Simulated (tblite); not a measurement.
Geometry relaxation, with input and output: C₅H₄F₂O₂

The run: geometry relaxation of C₅H₄F₂O₂, SMILES CC(=O)[C@]1(F)C=C(F)O1. Method and program: GFN2-xTB geometry optimisation, gas phase (tblite 0.8.0).

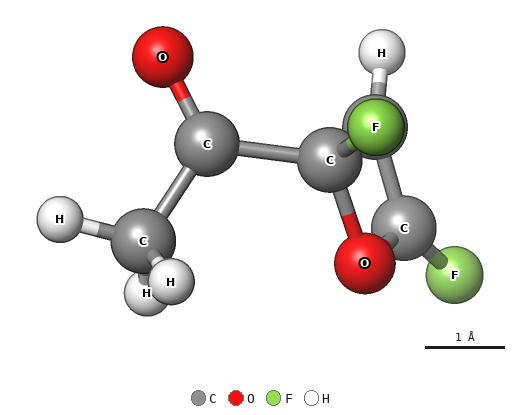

*The starting structure (ball-and-stick view, seen at a tilt).*

Bond lengths as drawn: C–C 1.35 to 1.57 Å, C–F 1.34 to 1.37 Å, C–H 1.08 to 1.10 Å and C–O 1.24 to 1.45 Å.

## The input
```
{"job": {"xc": "GFN2-xTB", "basis": "xTB", "kind": "relax"}, "charge": 0, "multiplicity": 1}
C     -1.910600     0.193000    -0.187300
C     -0.762300     0.389400     0.750500
O     -0.844300     1.219500     1.672000
C      0.500500    -0.512400     0.495800
F      0.535600    -1.528800     1.412000
C      1.732600     0.266200     0.211100
C      1.753300    -0.295700    -1.015600
F      2.603300    -0.159600    -2.044700
O      0.677500    -0.986800    -0.858700
H     -1.640900     0.530500    -1.182500
H     -2.209200    -0.860200    -0.206800
H     -2.779000     0.780700     0.158200
H      2.339000     0.964600     0.778400
```

The first line tells a small driver script what to run in tblite; the rest is the geometry in Å.

Machine: 1 CPU thread, shared host.

Launch command:
```bash
OMP_NUM_THREADS=1 python <driver script> task.json out
```

## The program's output
```
step      E/eV     max force
  0    -822.89306    5.828
  1    -823.25020    4.122
  2    -823.35052    2.093
  3    -823.42078    1.000
  4    -823.46131    0.525
  5    -823.49215    0.514
  6    -823.50124    0.258
  7    -823.50571    0.269
  8    -823.50953    0.235
  9    -823.51225    0.154
 10    -823.51360    0.087
 11    -823.51486    0.117
 12    -823.51585    0.113
 13    -823.51669    0.082
 14    -823.51755    0.080
 15    -823.51862    0.113
 16    -823.51990    0.117
 17    -823.52118    0.102
 18    -823.52224    0.098
 19    -823.52303    0.088
 20    -823.52369    0.078
 21    -823.52431    0.080
 22    -823.52487    0.078
 23    -823.52536    0.091
 24    -823.52569    0.065
 25    -823.52585    0.027
 26    -823.52585    0.027
 27    -823.52589    0.029
 28    -823.52598    0.026
 29    -823.52604    0.032
 30    -823.52615    0.024
 31    -823.52620    0.024
 32    -823.52624    0.020
 33    -823.52628    0.019
 34    -823.52634    0.023
 35    -823.52640    0.024
 36    -823.52647    0.027
 37    -823.52655    0.025
 38    -823.52661    0.027
 39    -823.52667    0.026
 40    -823.52672    0.023
 41    -823.52679    0.028
 42    -823.52687    0.035
 43    -823.52696    0.036
 44    -823.52704    0.030
 45    -823.52712    0.032
 46    -823.52722    0.033
 47    -823.52732    0.033
 48    -823.52743    0.037
 49    -823.52754    0.034
 50    -823.52766    0.029
 51    -823.52779    0.032
 52    -823.52793    0.041
 53    -823.52810    0.043
 54    -823.52829    0.039
 55    -823.52849    0.043
 56    -823.52874    0.043
 57    -823.52909    0.067
 58    -823.52963    0.103
 59    -823.53043    0.129
 60    -823.53147    0.099
 61    -823.53007    0.619
 62    -823.53332    0.090
 63    -823.53427    0.079
 64    -823.53422    0.545
 65    -823.53871    0.212
 66    -823.54073    0.214
 67    -823.53459    0.810
 68    -823.54522    0.157
 69    -823.54736    0.112
 70    -823.54743    0.408
 71    -823.55100    0.091
 72    -823.55193    0.095
 73    -823.55372    0.173
 74    -823.55475    0.097
 75    -823.55661    0.071
 76    -823.55741    0.060
 77    -823.55833    0.096
 78    -823.55910    0.089
 79    -823.56012    0.090
 80    -823.56103    0.094
 81    -823.56241    0.115
 82    -823.56388    0.141
 83    -823.56559    0.136
 84    -823.56605    0.424
 85    -823.56907    0.099
 86    -823.57094    0.080
 87    -823.57087    0.561
 88    -823.57425    0.087
 89    -823.57528    0.097
 90    -823.57452    0.439
 91    -823.57667    0.061
 92    -823.57715    0.088
 93    -823.57795    0.106
 94    -823.57835    0.050
 95    -823.57859    0.041
 96    -823.57912    0.068
 97    -823.57955    0.044
 98    -823.57983    0.070
 99    -823.58006    0.043
100    -823.58020    0.028
101    -823.58029    0.030
102    -823.58038    0.028
103    -823.58051    0.029
104    -823.58070    0.031
105    -823.58083    0.029
106    -823.58094    0.030
107    -823.58108    0.036
108    -823.58127    0.058
109    -823.58154    0.082
110    -823.58184    0.070
111    -823.58208    0.044
112    -823.58207    0.095
113    -823.58250    0.040
114    -823.58272    0.032
115    -823.58351    0.050
116    -823.58380    0.053
117    -823.58403    0.033
118    -823.58408    0.034
119    -823.58416    0.015
120    -823.58419    0.013
121    -823.58422    0.010
122    -823.58423    0.010
123    -823.58423    0.009
124    -823.58424    0.008
125    -823.58424    0.005
126    -823.58424    0.006
127    -823.58425    0.007
128    -823.58426    0.008
129    -823.58427    0.012
130    -823.58429    0.013
131    -823.58431    0.012
132    -823.58434    0.017
133    -823.58437    0.021
134    -823.58441    0.020
135    -823.58444    0.015
136    -823.58447    0.014
137    -823.58450    0.015
138    -823.58453    0.013
139    -823.58456    0.011
140    -823.58459    0.012
141    -823.58460    0.021
142    -823.58460    0.009
143    -823.58461    0.007
144    -823.58461    0.005
145    -823.58462    0.004
```

## Trajectory as extended XYZ (Å, eV, eV/Å), 12 frames, from step=0 to step=145
```
13
Properties=species:S:1:pos:R:3:forces:R:3 step=0 energy=-822.89306
C    -1.9106    0.1930   -0.1873   -0.4370  -0.0750   0.2680
C    -0.7623    0.3894    0.7505   -0.7670   1.7510   1.8780
O    -0.8443    1.2195    1.6720    0.9970  -2.4540  -2.2610
C     0.5005   -0.5124    0.4958   -0.4190   0.6750   0.2170
F     0.5356   -1.5288    1.4120    0.0520   0.5280  -0.6680
C     1.7326    0.2662    0.2111    2.3100   1.3830   0.4700
C     1.7533   -0.2957   -1.0156    3.3420   3.0330   1.5300
F     2.6033   -0.1596   -2.0447   -1.3140  -0.5090   0.5830
O     0.6775   -0.9868   -0.8587   -4.2130  -3.7840  -1.3780
H    -1.6409    0.5305   -1.1825    0.0640  -0.1780  -0.1320
H    -2.2092   -0.8602   -0.2068    0.2490   0.1510  -0.1870
H    -2.7790    0.7807    0.1582    0.4770  -0.1480  -0.0860
H     2.3390    0.9646    0.7784   -0.3430  -0.3730  -0.2330
13
Properties=species:S:1:pos:R:3:forces:R:3 step=13 energy=-823.51669
C    -1.9182    0.1859   -0.1893   -0.0030  -0.0090  -0.0030
C    -0.7737    0.3955    0.7429    0.0360   0.0260  -0.0530
O    -0.7556    1.1541    1.6696   -0.0580   0.0260   0.0330
C     0.4853   -0.4592    0.4682   -0.0090   0.0160  -0.0070
F     0.5169   -1.4752    1.3653    0.0230   0.0200  -0.0150
C     1.7845    0.2981    0.2548   -0.0260  -0.0460   0.0040
C     1.7731   -0.2506   -0.9574    0.0100  -0.0060   0.0390
F     2.4873   -0.2269   -2.0521   -0.0190   0.0340  -0.0040
O     0.6177   -0.9864   -0.8739   -0.0500   0.0200   0.0040
H    -1.6346    0.4873   -1.1960    0.0560   0.0050  -0.0040
H    -2.1781   -0.8689   -0.2343    0.0480  -0.0580   0.0330
H    -2.7701    0.7702    0.1452   -0.0280   0.0210  -0.0010
H     2.3611    0.9767    0.8391    0.0190  -0.0500  -0.0250
13
Properties=species:S:1:pos:R:3:forces:R:3 step=26 energy=-823.52585
C    -1.9013    0.1773   -0.1932   -0.0110  -0.0080  -0.0040
C    -0.7798    0.4233    0.7567   -0.0130   0.0190  -0.0060
O    -0.7882    1.1781    1.6863    0.0010  -0.0030  -0.0270
C     0.4768   -0.4342    0.4785    0.0060  -0.0020   0.0100
F     0.4984   -1.4632    1.3600   -0.0020  -0.0120   0.0100
C     1.7934    0.2852    0.2590    0.0200  -0.0070   0.0060
C     1.7500   -0.2417   -0.9612    0.0060  -0.0140  -0.0050
F     2.4461   -0.2102   -2.0672   -0.0120   0.0120  -0.0110
O     0.5739   -0.9438   -0.8745    0.0100   0.0160   0.0020
H    -1.5941    0.4590   -1.1995    0.0040   0.0000   0.0150
H    -2.1186   -0.8895   -0.2130   -0.0180   0.0010  -0.0010
H    -2.7787    0.7449    0.1038    0.0060  -0.0060   0.0030
H     2.4178    0.9151    0.8467    0.0020   0.0020   0.0100
13
Properties=species:S:1:pos:R:3:forces:R:3 step=39 energy=-823.52667
C    -1.9039    0.1705   -0.1920    0.0030   0.0050  -0.0010
C    -0.7767    0.4249    0.7498   -0.0060  -0.0080   0.0040
O    -0.7802    1.1977    1.6643    0.0020   0.0070  -0.0040
C     0.4797   -0.4386    0.4821    0.0000   0.0030  -0.0090
F     0.4916   -1.4688    1.3625    0.0010   0.0070  -0.0100
C     1.7983    0.2797    0.2656    0.0070  -0.0170   0.0030
C     1.7509   -0.2373   -0.9590   -0.0040  -0.0040   0.0040
F     2.4373   -0.1903   -2.0709   -0.0050   0.0030   0.0070
O     0.5769   -0.9426   -0.8728    0.0040   0.0050  -0.0110
H    -1.5983    0.4516   -1.1987   -0.0020   0.0000  -0.0060
H    -2.1299   -0.8944   -0.2129    0.0150   0.0060   0.0210
H    -2.7763    0.7439    0.1083   -0.0040  -0.0060  -0.0030
H     2.4262    0.9042    0.8559   -0.0120   0.0000   0.0050
13
Properties=species:S:1:pos:R:3:forces:R:3 step=52 energy=-823.52793
C    -1.9051    0.1603   -0.1829   -0.0080  -0.0090   0.0020
C    -0.7657    0.4435    0.7346   -0.0010   0.0370  -0.0170
O    -0.7469    1.2527    1.6167   -0.0090  -0.0080   0.0000
C     0.4772   -0.4429    0.4757   -0.0210   0.0000  -0.0140
F     0.4517   -1.4865    1.3393    0.0200   0.0070  -0.0060
C     1.8060    0.2599    0.2817   -0.0050  -0.0180   0.0170
C     1.7546   -0.2254   -0.9560    0.0040   0.0120   0.0040
F     2.4343   -0.1512   -2.0703    0.0230  -0.0030   0.0110
O     0.5765   -0.9249   -0.8871   -0.0080   0.0020  -0.0090
H    -1.6172    0.4158   -1.2020    0.0050  -0.0010   0.0120
H    -2.1162   -0.9072   -0.1699   -0.0210  -0.0130   0.0040
H    -2.7799    0.7328    0.1118    0.0040  -0.0030   0.0100
H     2.4264    0.8736    0.8906    0.0170  -0.0040  -0.0140
13
Properties=species:S:1:pos:R:3:forces:R:3 step=65 energy=-823.53871
C    -1.9483    0.1048   -0.1183   -0.0050   0.0090   0.0230
C    -0.7560    0.5199    0.6714    0.0680  -0.1180  -0.1620
O    -0.6674    1.4491    1.4172   -0.0200   0.0700   0.0820
C     0.4560   -0.4163    0.4173    0.0800   0.0210  -0.0030
F     0.3122   -1.5253    1.1856    0.0170   0.0380  -0.0320
C     1.8435    0.1912    0.3362   -0.0190   0.0140  -0.0150
C     1.8102   -0.1765   -0.9418   -0.0260   0.0090  -0.0080
F     2.5448   -0.0553   -2.0176   -0.0210  -0.0320   0.0460
O     0.5804   -0.7879   -0.9800    0.0480   0.0210   0.0190
H    -1.7199    0.2463   -1.1738   -0.0220  -0.0060  -0.0240
H    -2.1298   -0.9574    0.0291   -0.0180  -0.0240   0.0190
H    -2.8185    0.6897    0.1570   -0.0460   0.0400   0.0330
H     2.4884    0.7181    1.0000   -0.0370  -0.0420   0.0240
13
Properties=species:S:1:pos:R:3:forces:R:3 step=79 energy=-823.56012
C    -2.0090    0.0473   -0.0246   -0.0210  -0.0210   0.0100
C    -0.7488    0.5939    0.5547   -0.0140  -0.0080  -0.0170
O    -0.6160    1.6334    1.1333    0.0350  -0.0680  -0.0480
C     0.4426   -0.3650    0.3132    0.0270  -0.0280   0.0110
F     0.1892   -1.5375    0.9509    0.0050  -0.0010  -0.0560
C     1.8724    0.1250    0.3864    0.0150   0.0140  -0.0010
C     1.9085   -0.1141   -0.9218   -0.0430   0.0220  -0.0070
F     2.7319    0.0259   -1.9278   -0.0130  -0.0020   0.0530
O     0.6331   -0.5922   -1.1081    0.0540  -0.0170   0.0360
H    -1.9059    0.0061   -1.1105   -0.0030   0.0430   0.0660
H    -2.1595   -0.9762    0.3164    0.0070   0.0270   0.0270
H    -2.8507    0.6713    0.2580   -0.0380   0.0220  -0.0450
H     2.5078    0.4827    1.1622   -0.0110   0.0170  -0.0290
13
Properties=species:S:1:pos:R:3:forces:R:3 step=92 energy=-823.57715
C    -2.0623    0.0191    0.0957   -0.0060   0.0150  -0.0190
C    -0.7282    0.6014    0.4154    0.0040   0.0560   0.0110
O    -0.5025    1.7320    0.7425   -0.0150  -0.0860  -0.0070
C     0.4296   -0.4029    0.2043    0.0130   0.0150   0.0070
F     0.1058   -1.6240    0.6928   -0.0020   0.0100  -0.0270
C     1.8521    0.0567    0.4394    0.0360  -0.0190   0.0020
C     1.9880   -0.0367   -0.8800   -0.0130  -0.0080  -0.0090
F     2.8920    0.1933   -1.7948   -0.0110   0.0150   0.0210
O     0.7346   -0.4876   -1.2143   -0.0110  -0.0130   0.0180
H    -2.0751   -0.1912   -0.9744   -0.0250  -0.0460   0.0110
H    -2.2048   -0.9228    0.6218    0.0110   0.0180  -0.0140
H    -2.8545    0.7196    0.3425    0.0110   0.0260   0.0050
H     2.4209    0.3435    1.2913    0.0060   0.0180   0.0020
13
Properties=species:S:1:pos:R:3:forces:R:3 step=105 energy=-823.58083
C    -2.0809    0.0167    0.1482    0.0000   0.0030   0.0060
C    -0.7201    0.5955    0.3383   -0.0050  -0.0050  -0.0110
O    -0.4681    1.7420    0.5771    0.0030  -0.0010   0.0010
C     0.4256   -0.4242    0.1366   -0.0020  -0.0120   0.0060
F     0.0610   -1.6603    0.5486    0.0150  -0.0050   0.0130
C     1.8386    0.0163    0.4596   -0.0100   0.0060  -0.0080
C     2.0301   -0.0063   -0.8562   -0.0120   0.0060   0.0070
F     2.9709    0.2822   -1.7144    0.0050  -0.0040  -0.0090
O     0.7985   -0.4516   -1.2668   -0.0030   0.0250  -0.0040
H    -2.1747   -0.3127   -0.8870    0.0170  -0.0090   0.0220
H    -2.2119   -0.8570    0.7840    0.0080   0.0100  -0.0080
H    -2.8349    0.7662    0.3703   -0.0100   0.0050  -0.0160
H     2.3616    0.2937    1.3440   -0.0040  -0.0200   0.0020
13
Properties=species:S:1:pos:R:3:forces:R:3 step=118 energy=-823.58408
C    -2.0870    0.0130    0.2127   -0.0130  -0.0250  -0.0160
C    -0.7194    0.6041    0.2708   -0.0110  -0.0170  -0.0050
O    -0.4526    1.7614    0.4255   -0.0130   0.0190   0.0050
C     0.4122   -0.4254    0.0531    0.0030  -0.0110  -0.0040
F     0.0092   -1.6795    0.3591    0.0040  -0.0150  -0.0050
C     1.8154   -0.0389    0.4702    0.0080   0.0030   0.0010
C     2.0653    0.0387   -0.8340   -0.0080   0.0040   0.0000
F     3.0475    0.3757   -1.6256   -0.0040  -0.0020   0.0060
O     0.8484   -0.3538   -1.3306    0.0050  -0.0040   0.0070
H    -2.2064   -0.5144   -0.7337    0.0140   0.0120   0.0180
H    -2.2009   -0.7229    1.0085    0.0000   0.0310  -0.0140
H    -2.8366    0.7932    0.3079    0.0080   0.0020   0.0120
H     2.3006    0.1493    1.3984    0.0070   0.0030  -0.0060
13
Properties=species:S:1:pos:R:3:forces:R:3 step=131 energy=-823.58431
C    -2.0858    0.0138    0.2002   -0.0070  -0.0030   0.0070
C    -0.7182    0.6009    0.2821   -0.0030  -0.0060   0.0100
O    -0.4521    1.7565    0.4506   -0.0040   0.0090   0.0020
C     0.4142   -0.4292    0.0687   -0.0010   0.0030  -0.0050
F     0.0162   -1.6818    0.3864    0.0040  -0.0040   0.0030
C     1.8199   -0.0333    0.4695    0.0030  -0.0060   0.0000
C     2.0560    0.0365   -0.8374    0.0060   0.0030   0.0010
F     3.0292    0.3740   -1.6394    0.0050   0.0010  -0.0110
O     0.8369   -0.3659   -1.3197    0.0030  -0.0050  -0.0060
H    -2.1943   -0.5012   -0.7532    0.0020   0.0030  -0.0040
H    -2.2104   -0.7298    0.9860   -0.0020   0.0020   0.0020
H    -2.8334    0.7953    0.2994   -0.0010   0.0020  -0.0060
H     2.3174    0.1647    1.3890   -0.0060   0.0010   0.0060
13
Properties=species:S:1:pos:R:3:forces:R:3 step=145 energy=-823.58462
C    -2.0810    0.0150    0.1723   -0.0010   0.0010  -0.0010
C    -0.7182    0.5990    0.3244    0.0000   0.0020  -0.0030
O    -0.4593    1.7468    0.5484    0.0010  -0.0010   0.0020
C     0.4189   -0.4246    0.1011    0.0010  -0.0010   0.0020
F     0.0355   -1.6742    0.4492    0.0000   0.0000   0.0000
C     1.8325   -0.0182    0.4605    0.0000  -0.0010  -0.0010
C     2.0379    0.0266   -0.8526    0.0000   0.0000   0.0000
F     2.9908    0.3480   -1.6855    0.0010   0.0010   0.0000
O     0.8069   -0.3835   -1.2984    0.0000   0.0000  -0.0010
H    -2.1482   -0.4790   -0.7961   -0.0010  -0.0010   0.0010
H    -2.2380   -0.7446    0.9367   -0.0010  -0.0010   0.0010
H    -2.8326    0.7944    0.2569   -0.0010   0.0000   0.0000
H     2.3503    0.1949    1.3653    0.0000   0.0010   0.0000
```

## Key numbers

- outcome: converged
- total energy: −823.5846 eV
- wall time: 1.2 s
- peak memory: 0.84 GiB

Hardware: one thread of Intel Xeon Platinum 8259CL. The machine was shared with other jobs.
